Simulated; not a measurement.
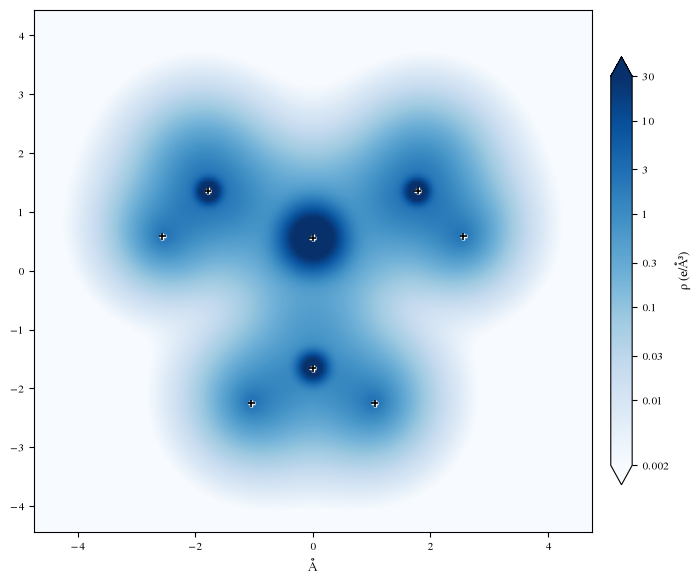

The total electron density on a plane through atoms (crosses mark nuclei in the plane).

These are results of RKS PBE0-D4/def2-TZVP, not measurements.

Candidates:
A. C2H10BGa
B. C3H9NbO3S
C. F3In3O3

### Which candidate gave the map?

Candidate A: C2H10BGa on the plane of atoms Ga1, B10 and H12, which holds Ga, C, H and B. C–Ga (1.95 Å): ρ is about 0.8 e/Å³ halfway. Ga–B (2.22 Å): ρ at the midpoint is about 0.45 e/Å³.

Cost: 3 timed runs behind this (PBE0-D4/def2-TZVP single point) took 3.3 to 7 s of wall time each, on 2 threads of AMD EPYC 7R13, plus one NVIDIA H100 GPU for 2 of the runs. Shared hosts and GPUs; development build.
